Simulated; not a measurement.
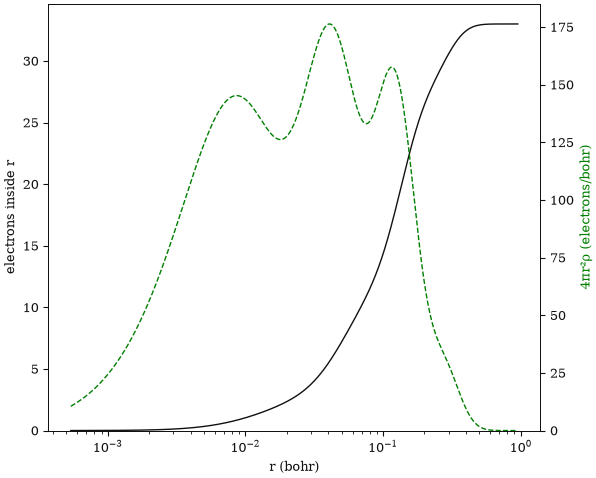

The neptunium ion Np⁶⁰⁺ in the configuration [Ar] 3d10 4s2 4p3 (4p1/2: 2, 4p3/2: 1). The calculation used the in-house radial solver at this level: Dirac Kohn-Sham, BLYP, spin-unpolarised, spherical densities, finite nucleus.

The plot shows the number of electrons inside radius r (solid) and the radial density 4πr²ρ (dashed).

What does the plot show?

The count levels off at 33 electrons. Half of them lie within 0.114 bohr, 90 % within 0.272 bohr and 99 % within 0.431 bohr. The radial density has minima at 0.0179 and 0.0755 bohr, where the count stands at 2.1 and 10.9; these part the shells that the density resolves.

Timing: the run behind this took 0.09 s of wall time on one thread (processor not recorded).
